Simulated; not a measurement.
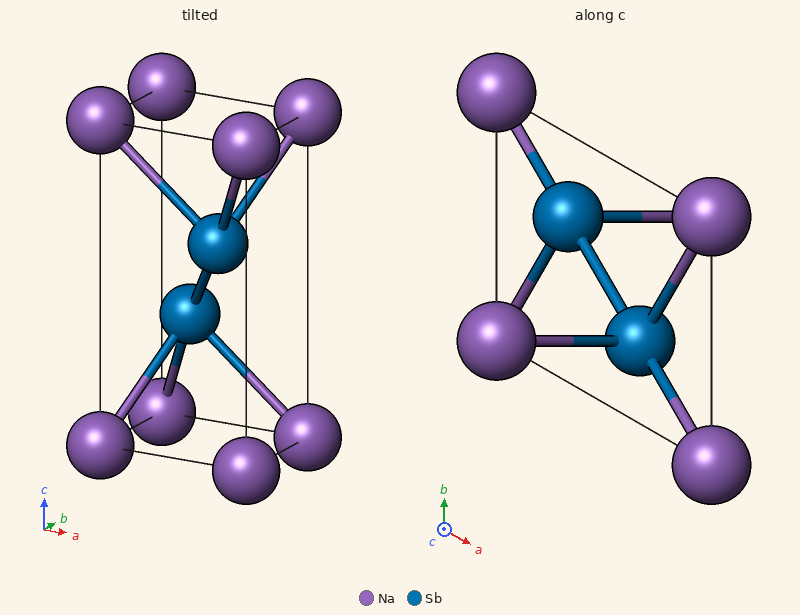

Ball-and-stick model, viewed slightly off an axis and along the c axis. The frame is the conventional unit cell; atoms at its boundary are shown with their periodic copies. Cell: a = 4.05 Å, b = 4.05 Å, c = 6.27 Å, α = 90.00°, β = 90.00°, γ = 120.00°.

Provenance: a structure type filled with these elements by a generator (whether the compound takes this form wasn't checked). Earlier steps of the study may have refined or changed the cell and positions. The program was used for an electronic-structure calculation on it.

Q: What is this?

A: The solid is NaSb₂. The structure has P-3m1 (No. 164) symmetry and a primitive hexagonal lattice. With Z = 1, the cell contains 1 Na, 2 Sb. Na is linked to six Sb in a distorted octahedral arrangement at about 3.3 Å. Each Sb is bonded to three Na and three Sb in a distorted octahedral arrangement (about 3.3 Å to Na, 2.9 Å to Sb). With all bonds counted the structure is a three-dimensional framework. Leaving out the bonds to Na, what remains is Sb layers parallel to (001).

All computed values are from the program, DFT PBE+D3(BJ), scalar-relativistic, plane waves, PAW. Settings: a 420 eV plane-wave basis, 15×15×8 k-mesh, Gaussian smearing of 0.1 eV, no spin polarisation.

Q: Is the electronic structure metallic or gapped?

A: A metal: bands cross the Fermi level.

Q: What are the atomic charges by Bader's partition?

A: Na +0.76 e; Sb -0.38 e.

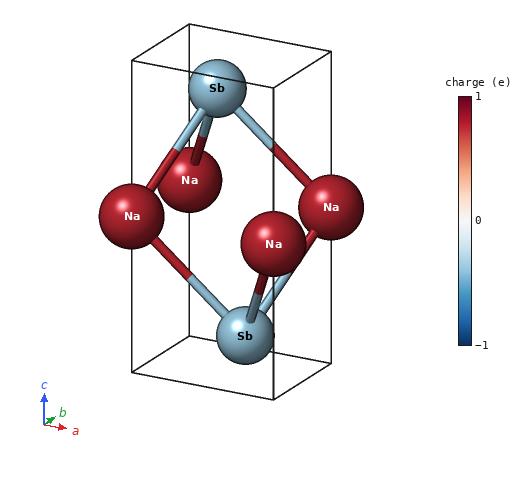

The atoms coloured by those charges. The run's cell of 3 atoms is drawn, so axes and origin can differ from the first picture.

Q: Is this the optimised geometry for these settings?

A: Yes. All forces vanish to within 0.01 eV/Å. The pressure is 0.0 GPa, close to zero.

The PBE+D3(BJ) single point behind this (3 atoms in its input) took 82 s of wall time on one thread of Arm Neoverse V2, with a peak memory of 0.73 GiB. Command: `dft run input.yaml --threads 1 --pin off --max-ram 2048MiB --backend cpu --events-out ev --progress --plain --runs-dir out`. The host was shared with other jobs. The program was a development build.
